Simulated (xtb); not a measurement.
**[HS2O2]− (SMILES O=[SH](=O)[S-]) at GFN2-xTB**

What is the vertical ionisation energy of [HS2O2]− at GFN2-xTB? 

The results are computed with xtb 6.7.1.

4 further runs of the same task are left out: 4 set aside as unsound or not needed.

## (1) The system as given

The species is [HS2O2]− (5 atoms), meant as a singlet with charge -1. As SMILES, `O=[SH](=O)[S-]`. The shape is that of a GFN2-xTB optimisation.

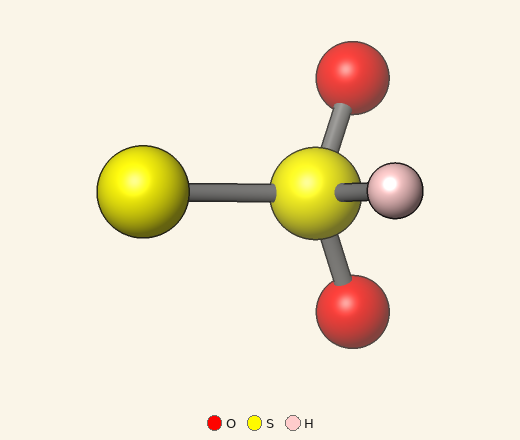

Viewed from a chosen angle; oxygen red, sulfur yellow, hydrogen pink.

## (2) Energy and gradient at GFN2-xTB

coord reads:

```
$coord angs
     0.1614400    -1.0472400     1.0894400  O
     0.0514400    -0.1056300    -0.0136500  S
     0.8471300    -0.4184800    -1.1901700  O
    -1.7655300     0.4990900    -0.3939700  S
     0.7055200     1.0722700     0.5083600  H
$end
```

Launch:

```bash
$ xtb coord -c -1 --grad --parallel 1 > xtb.out 2> xtb.err
```

Standard output:

```text
* xtb version 6.7.1
[...]
          :  # basis functions                  29          :
[...]
          :  # electrons                        26          :
[...]
          :  Hamiltonian                  GFN2-xTB          :
[...]
          :  net charge                         -1          :
          :  unpaired electrons                  0          :
[...]
   *** convergence criteria satisfied after 12 iterations ***
[...]
         ::                     SUMMARY                     ::
         :::::::::::::::::::::::::::::::::::::::::::::::::::::
         :: total energy             -15.369928578341 Eh    ::
         :: gradient norm              0.000401096693 Eh/a0 ::
         :: HOMO-LUMO gap              3.899196891932 eV    ::
         ::.................................................::
         :: SCC energy               -15.423754327843 Eh    ::
         :: -> isotropic ES            0.162000933505 Eh    ::
         :: -> anisotropic ES         -0.011662410191 Eh    ::
         :: -> anisotropic XC          0.002025165399 Eh    ::
         :: -> dispersion             -0.004269009035 Eh    ::
         :: repulsion energy           0.053825749502 Eh    ::
         :: add. restraining           0.000000000000 Eh    ::
         :: total charge              -1.000000000000 e     ::
         :::::::::::::::::::::::::::::::::::::::::::::::::::::
[...]
        13        2.0000           -0.1914627              -5.2100 (HOMO)
        14                         -0.0481698              -1.3108 (LUMO)
[...]
     #   Z          covCN         q      C6AA      α(0)
     1   8 O        0.860    -0.590    25.862     6.818
     2  16 S        3.605     0.893   109.767    17.633
     3   8 O        0.860    -0.589    25.859     6.818
     4  16 S        0.980    -0.626   167.754    21.907
     5   1 H        0.906    -0.088     5.176     3.559
[...]
     #   Z sym  total        # sym  WBO       # sym  WBO       # sym  WBO
 ---------------------------------------------------------------------------
     1   8 O    1.906 --     2 S    1.596     4 S    0.134     3 O    0.104
     2  16 S    5.037 --     3 O    1.596     1 O    1.596     4 S    1.113
                             5 H    0.732
     3   8 O    1.906 --     2 S    1.596     4 S    0.134     1 O    0.104
     4  16 S    1.497 --     2 S    1.113     1 O    0.134     3 O    0.134
                             5 H    0.116
     5   1 H    0.992 --     2 S    0.732     4 S    0.116
 ---------------------------------------------------------------------------
[...]
molecular dipole:
                 x           y           z       tot (Debye)
 q only:        0.934       0.685       0.470
   full:        1.673       0.471       0.633       4.701
molecular quadrupole (traceless):
[...]
          | TOTAL ENERGY              -15.369928578341 Eh   |
          | GRADIENT NORM               0.000401096693 Eh/α |
          | HOMO-LUMO GAP               3.899196891932 eV   |
           -------------------------------------------------
[...]
```

Standard error:

```text
normal termination of xtb
```

Wall time 0.038 s (1 thread of Intel Xeon Platinum 8259CL at 2.50GHz (Skylake/Cascade Lake), shared host).

## (3) Doublet neutral HS2O2, same level

.CHRG reads:

```
0
```

.UHF reads:

```
1
```

start.xyz reads:

```xyz
5
HO2S2
O      0.16144    -1.04724     1.08944
S      0.05144    -0.10563    -0.01365
O      0.84713    -0.41848    -1.19017
S     -1.76553     0.49909    -0.39397
H      0.70552     1.07227     0.50836
```

Launch:

```bash
$ xtb --grad --json -- start.xyz | tee out.txt
```

Standard output, cut to the lines that bear on the results:

```text
* xtb version 6.7.1
[...]
          :  # basis functions                  29          :
[...]
          :  # electrons                        25          :
[...]
          :  Hamiltonian                  GFN2-xTB          :
[...]
          :  net charge                          0          :
          :  unpaired electrons                  1          :
[...]
   *** convergence criteria satisfied after 15 iterations ***
[...]
         ::                     SUMMARY                     ::
         :::::::::::::::::::::::::::::::::::::::::::::::::::::
         :: total energy             -15.042717717617 Eh    ::
         :: gradient norm              0.086510936873 Eh/a0 ::
         :: HOMO-LUMO gap              4.893544216461 eV    ::
         ::.................................................::
         :: SCC energy               -15.096543467119 Eh    ::
         :: -> isotropic ES            0.053337023095 Eh    ::
         :: -> anisotropic ES          0.005169491787 Eh    ::
         :: -> anisotropic XC         -0.001125561250 Eh    ::
         :: -> dispersion             -0.003649606303 Eh    ::
         :: repulsion energy           0.053825749502 Eh    ::
         :: add. restraining           0.000000000000 Eh    ::
         :: total charge               0.000000000000 e     ::
         :::::::::::::::::::::::::::::::::::::::::::::::::::::
[...]
        13        1.4471           -0.4563033             -12.4166 (HOMO)
        14                         -0.2764688              -7.5231 (LUMO)
[...]
molecular dipole:
                 x           y           z       tot (Debye)
 q only:       -0.682       1.217       0.130
   full:       -0.366       1.109       0.196       3.011
molecular quadrupole (traceless):
[...]
          | TOTAL ENERGY              -15.042717717617 Eh   |
          | GRADIENT NORM               0.086510936873 Eh/α |
          | HOMO-LUMO GAP               4.893544216461 eV   |
           -------------------------------------------------
[...]
```

Standard error:

```text
normal termination of xtb
```

Wall time 0.038 s (1 thread of Intel Xeon Platinum 8259CL at 2.50GHz (Skylake/Cascade Lake), shared host).

## (4) What came out

At GFN2-xTB:

```
                                             quantity          value
                       singlet [HS2O2]−: total energy   -15.36993 Eh
                        singlet [HS2O2]−: HOMO energy       -5.21 eV
                        singlet [HS2O2]−: LUMO energy       -1.31 eV
                      singlet [HS2O2]−: HOMO–LUMO gap        3.90 eV
                  singlet [HS2O2]−: dispersion energy  -11.21 kJ/mol
           singlet [HS2O2]−: largest force on an atom     0.014 eV/Å
     singlet [HS2O2]−: mean polarisability (D4 model)     56.7 bohr³
                  doublet neutral HS2O2: total energy   -15.04272 Eh
                 doublet neutral HS2O2: dipole moment         3.01 D
   doublet neutral HS2O2: HOMO energy (partly filled)      -12.42 eV
                   doublet neutral HS2O2: LUMO energy       -7.52 eV
             doublet neutral HS2O2: dispersion energy   -9.58 kJ/mol
      doublet neutral HS2O2: largest force on an atom     3.774 eV/Å
doublet neutral HS2O2: mean polarisability (D4 model)     53.0 bohr³
  vertical detachment energy (to the doublet neutral)       8.904 eV
```

**Reading.** The vertical ionisation energy comes to 8.90 eV (205 kcal/mol). xTB total energies overstate such differences by several eV unless an empirical shift is taken off; none is applied here. Mulliken charges (singlet [HS2O2]−) run from -0.63 on S4 to +0.89 on S2. Mulliken charges (doublet neutral HS2O2) run from -0.50 on O1 to +0.99 on S2.
